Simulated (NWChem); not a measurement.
# Run report: N2O, single-point calculation

System: N2O.
Method: HF/STO-3G, RHF (NWChem 7.3.0).

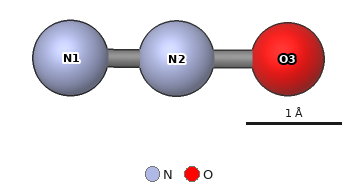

Fig. 1: The structure (ball-and-stick view, seen on its broad side; atoms are numbered from 1 in the order of the input). Bond lengths as drawn: N–N 1.12 Å and N–O 1.17 Å.

The input:
```
echo
start geom
memory 2200 mb
charge 0

geometry units angstrom noautosym nocenter noautoz
   N      0.231330     4.239750    -1.562830
   N      0.015530     3.719750    -2.528970
   O     -0.211000     3.173690    -3.543710
end

basis "ao basis" spherical bse
   * library STO-3G
end

scf
   thresh 1e-08
   maxiter 80
   noprint "final vectors analysis"
end

task scf energy
```

Machine: 1 thread of Intel Xeon (Sapphire Rapids), 16 GiB of memory available, shared host.

Run as:
```bash
nwchem geom.nw > geom.out
```

The program's output:
```
============================== echo of input deck ==============================
echo
start geom
memory 2200 mb
charge 0

geometry units angstrom noautosym nocenter noautoz
   N      0.231330     4.239750    -1.562830
   N      0.015530     3.719750    -2.528970
   O     -0.211000     3.173690    -3.543710
end

basis "ao basis" spherical bse
   * library STO-3G
end

scf
   thresh 1e-08
   maxiter 80
   noprint "final vectors analysis"
end

task scf energy
================================================================================

             Northwest Computational Chemistry Package (NWChem) 7.3.0
             --------------------------------------------------------

           Job information
           ---------------

    nwchem branch   = 7.3.0
    use scalapack   = T
    input           = geom.nw
    prefix          = geom.
    data base       = ./geom.db
    status          = startup
    nproc           =        1

           Memory information
           ------------------

    heap     =     72089594 doubles =      550.0 Mbytes
    stack    =     72089599 doubles =      550.0 Mbytes
    global   =    144179200 doubles =     1100.0 Mbytes (distinct from heap & stack)
    total    =    288358393 doubles =     2200.0 Mbytes
    verify   = yes
    hardfail = no

           Directory information
           ---------------------

  0 permanent = .
  0 scratch   = .

                                NWChem Input Module
                                -------------------

 Scaling coordinates for geometry "geometry" by  1.889725989
 (inverse scale =  0.529177249)

                             Geometry "geometry" -> ""
                             -------------------------

 Output coordinates in angstroms (scale by  1.889725989 to convert to a.u.)

  No.       Tag          Charge          X              Y              Z
 ---- ---------------- ---------- -------------- -------------- --------------
    1 N                    7.0000     0.23133000     4.23975000    -1.56283000
    2 N                    7.0000     0.01553000     3.71975000    -2.52897000
    3 O                    8.0000    -0.21100000     3.17369000    -3.54371000

      Atomic Mass
      -----------

      N                 14.003070
      O                 15.994910

 Effective nuclear repulsion energy (a.u.)      61.3478689350

            Nuclear Dipole moment (a.u.)
            ----------------------------
        X                 Y               Z
 ---------------- ---------------- ----------------
     0.0756268341   153.2681538243  -107.6997926644

            XYZ format geometry
            -------------------
     3
 geometry
 N                     0.23133000     4.23975000    -1.56283000
 N                     0.01553000     3.71975000    -2.52897000
 O                    -0.21100000     3.17369000    -3.54371000

 ==============================================================================
                                internuclear distances
 ------------------------------------------------------------------------------
       center one      |      center two      | atomic units |  angstroms
 ------------------------------------------------------------------------------
    2 N                |   1 N                |     2.11311  |     1.11821
    3 O                |   2 N                |     2.21928  |     1.17439
 ------------------------------------------------------------------------------
                         number of included internuclear distances:          2
 ==============================================================================

 ==============================================================================
                                 internuclear angles
 ------------------------------------------------------------------------------
        center 1       |       center 2       |       center 3       |  degrees
 ------------------------------------------------------------------------------
    1 N                |   2 N                |   3 O                |   179.99
 ------------------------------------------------------------------------------
                            number of included internuclear angles:          1
 ==============================================================================

 Summary of "ao basis" -> "" (spherical)
 ------------------------------------------------------------------------------
       Tag                 Description            Shells   Functions and Types
 ---------------- ------------------------------  ------  ---------------------
 *                           STO-3G                   on all atoms

                      Basis "ao basis" -> "ao basis" (spherical)
                      -----
  [basis functions not shown]

 Summary of "ao basis" -> "ao basis" (spherical)
 ------------------------------------------------------------------------------
       Tag                 Description            Shells   Functions and Types
 ---------------- ------------------------------  ------  ---------------------
 N                           STO-3G                  3        5   2s1p
 O                           STO-3G                  3        5   2s1p

                                 NWChem SCF Module
                                 -----------------

  ao basis        = "ao basis"
  functions       =    15
  atoms           =     3
  closed shells   =    11
  open shells     =     0
  charge          =   0.00
  wavefunction    = RHF
  input vectors   = atomic
  output vectors  = ./geom.movecs
  use symmetry    = F
  symmetry adapt  = F

 Summary of "ao basis" -> "ao basis" (spherical)
 ------------------------------------------------------------------------------
       Tag                 Description            Shells   Functions and Types
 ---------------- ------------------------------  ------  ---------------------
 N                           STO-3G                  3        5   2s1p
 O                           STO-3G                  3        5   2s1p

 Forming initial guess at       0.0s

      Superposition of Atomic Density Guess
      -------------------------------------

 Sum of atomic energies:        -181.01022006

      Non-variational initial energy
      ------------------------------

 Total energy =    -181.855384
 1-e energy   =    -372.226246
 2-e energy   =     129.022994
 HOMO         =      -0.186525
 LUMO         =       0.272207

 Starting SCF solution at       0.1s

 ----------------------------------------------
         Quadratically convergent ROHF

 Convergence threshold     :          1.000E-08
 Maximum no. of iterations :           80
 Final Fock-matrix accuracy:          1.000E-10
 ----------------------------------------------

              iter       energy          gnorm     gmax       time
             ----- ------------------- --------- --------- --------
                 1     -181.0711221003  1.37D+00  6.06D-01      0.1
                 2     -181.1828186012  2.04D-01  1.02D-01      0.1
                 3     -181.1858172411  8.30D-02  3.64D-02      0.1
                 4     -181.1867958366  4.48D-03  2.13D-03      0.1
                 5     -181.1867984566  9.30D-06  4.95D-06      0.2
                 6     -181.1867984567  7.31D-10  3.72D-10      0.2

       Final RHF  results
       ------------------

         Total SCF energy =   -181.186798456654
      One-electron energy =   -369.124922283836
      Two-electron energy =    126.590254892216
 Nuclear repulsion energy =     61.347868934966

        Time for solution =      0.2s

             Final eigenvalues
             -----------------

              1
    1  -20.3576
    2  -15.7139
    3  -15.4864
    4   -1.5545
    5   -1.3649
    6   -0.7263
    7   -0.7194
    8   -0.7194
    9   -0.5926
   10   -0.3686
   11   -0.3686
   12    0.2603
   13    0.2603
   14    0.5870
   15    1.2711

 center of mass
 --------------
 x =   0.00351617 y =   6.96692369 z =  -4.89509314

 moments of inertia (a.u.)
 ------------------
         135.281638396371         -12.606094803023         -23.423846307364
         -12.606094803023         110.130008336548         -56.454143171207
         -23.423846307364         -56.454143171207          35.612624257193

  Mulliken analysis of the total density
  --------------------------------------

    Atom       Charge   Shell Charges
 -----------   ------   -------------------------------------------------------
    1 N    7     7.03   2.00  1.76  3.28
    2 N    7     6.82   2.00  1.29  3.53
    3 O    8     8.15   2.00  1.87  4.28

       Multipole analysis of the density wrt the origin
       ------------------------------------------------

     L   x y z        total         open         nuclear
     -   - - -        -----         ----         -------
     0   0 0 0      0.000000      0.000000     22.000000

     1   1 0 0      0.007475      0.000000      0.075627
     1   0 1 0      0.018084      0.000000    153.268154
     1   0 0 1      0.033661      0.000000   -107.699793

     2   2 0 0    -10.332191      0.000000      2.615631
     2   1 1 0     -0.268921      0.000000      6.830214
     2   1 0 1     -0.633051      0.000000     11.342243
     2   0 2 0    -10.720836      0.000000   1082.970272
     2   0 1 1     -1.291790      0.000000   -722.087447
     2   0 0 2    -13.200143      0.000000    579.690629

 Task  times  cpu:        0.2s     wall:        0.2s
 Total times  cpu:        0.2s     wall:        0.2s
```

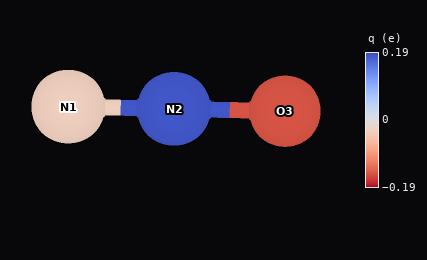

Fig. 2: Mulliken charges, as the colour of each atom (ball-and-stick view, seen at a tilt; atoms are numbered from 1 in the order of the input). By element: N −0.03 to +0.18 and O −0.15 e.

Key numbers:

```tsv
quantity	value
outcome	converged
total energy	−181.186798 hartree
basis functions	15
dipole moment	0.10 D
wall time	0.95 s
peak memory	0.099 GiB
```
